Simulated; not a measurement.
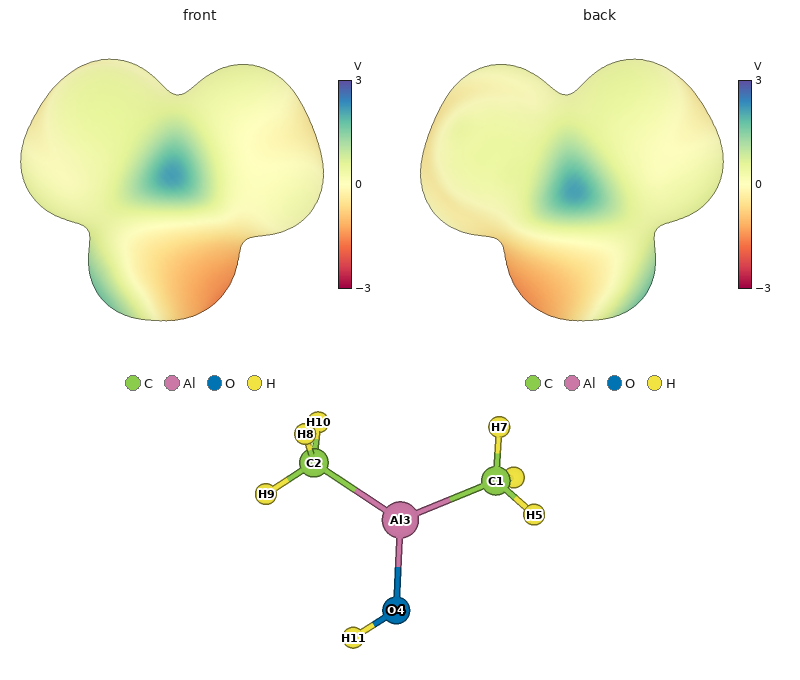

The picture shows: C2H7AlO (SMILES [CH3][Al]([CH3])[OH]). The molecular electrostatic potential painted on the density surface at 0.001 e/bohr³, seen from the front and from behind; the colour scale runs from red (negative) to blue (positive). The bare structure is drawn below in the same view.

Geometry: PBE0-D3(BJ)/pcseg-1.

All numbers below come from isolated molecule in a Gaussian basis; Kohn-Sham density functional theory, functional PBE0.

```yaml
atoms:
  - { symbol: C, position_ang: [-1.5270, 1.6152, -2.5471] }
  - { symbol: C, position_ang: [0.2976, 0.1361, -0.0238] }
  - { symbol: Al, position_ang: [-0.0888, 0.4652, -1.9137] }
  - { symbol: O, position_ang: [0.8519, -0.2707, -3.1499] }
  - { symbol: H, position_ang: [-1.2986, 2.0339, -3.5359] }
  - { symbol: H, position_ang: [-2.4614, 1.0436, -2.6520] }
  - { symbol: H, position_ang: [-1.7383, 2.4460, -1.8603] }
  - { symbol: H, position_ang: [0.7889, 1.0122, 0.4264] }
  - { symbol: H, position_ang: [0.9544, -0.7267, 0.1484] }
  - { symbol: H, position_ang: [-0.6272, -0.0272, 0.5480] }
  - { symbol: H, position_ang: [1.5800, -0.8785, -3.0002] }
```

### Describe the electrostatic potential map.

The most negative region (about −1.5 V, or −35 kcal/mol for a unit charge) lies over O4, the most positive (about +2.1 V, or +48 kcal/mol for a unit charge) over Al3. O4 is a likely acceptor of a hydrogen bond.

Cost: the run behind this (11 atoms in its input) needed 6.6 s of wall time on 2 threads of Arm Neoverse V1. Command: `dft run input.yaml --threads 2 --pin off --max-ram 4350MiB --events-out events.jsonl --progress --plain --runs-dir runs`. The host was shared, so the time is rough. The program was a development build.
